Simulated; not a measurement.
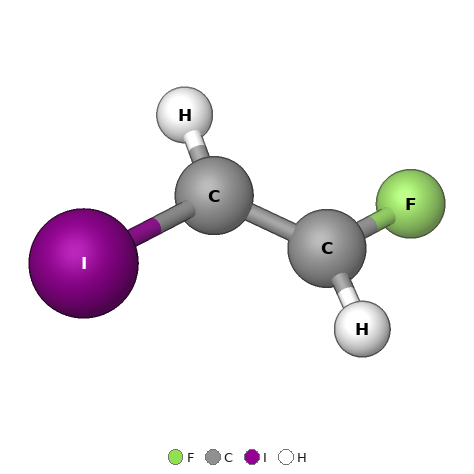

The structure as it stands in the input.

Input file:

```yaml
crystal:
  periodic: [false, false, false]
  atoms:
    - {symbol: F, position_ang: [-1.188740, -0.521233, -1.354174]}
    - {symbol: C, position_ang: [-0.660486, -0.236633, -0.162140]}
    - {symbol: C, position_ang: [0.590104, 0.168795, -0.054109]}
    - {symbol: I, position_ang: [1.422761, 0.613162, 1.782080]}
    - {symbol: H, position_ang: [-1.358630, -0.376256, 0.654487]}
    - {symbol: H, position_ang: [1.236989, 0.288166, -0.912246]}
basis:
  gaussian: {orbitals: def2-SVP}
hamiltonian: {xc: {name: revPBE}, dispersion: d3bjatm}
md: {timestep: 1 fs, n_steps: 50, ensemble: nve, temperature: 700, initial_velocities: maxwell_boltzmann, seed: 151}
```

Command:

```sh
dft run in.yaml --threads 2 --pin off --events-out ev --progress --plain --max-ram 32768MiB --backend cpu
```

Result (its end):

```
mean field -12918.93348478 eV, -474.7620487979 hartree, gradient 1.4e-5 eV, S^2 0.000000; 1 other end points of the search recorded, 0 dependent functions left out
the calculation of the forces begins
reference -12918.93351624 eV, -474.7620499542 hartree; 24, 24 occupied and 54, 54 virtual orbitals, 896 factors
md step    50: t =    50.00 fs  T =   304.3 K  F+E_penalty+E_count = -12919.23621439 eV  E_kin = 0.157310 eV  conserved = -12919.07890395 eV  (28 SCF iters, 3 dispersion substeps)
Total energy: -12919.23624585 eV, -474.7731750621 hartree
Atom 0 at    -1.230517    -0.647143    -1.352801 Å, force    -0.079131     0.629263     0.256966 eV/Å
Atom 1 at    -0.699159    -0.109617    -0.234212 Å, force     0.440075    -0.208696     1.392049 eV/Å
Atom 2 at     0.617076     0.268286    -0.155860 Å, force    -1.225861     0.161158     0.707429 eV/Å
Atom 3 at     1.429765     0.606489     1.798216 Å, force    -0.125742     0.155523    -0.351876 eV/Å
Atom 4 at    -1.392125    -0.096408     0.715324 Å, force     0.982667    -0.289458    -1.720047 eV/Å
Atom 5 at     1.315567     0.522545    -0.959262 Å, force     0.007993    -0.447789    -0.284520 eV/Å
Dipole moment:    -0.033578     0.051842     0.032132 e Å
```

Self-consistency was reached.

Cost: the run behind this (6 atoms in its input) took 66 s (wall time) on 2 threads (processor not recorded). The program was a development build.
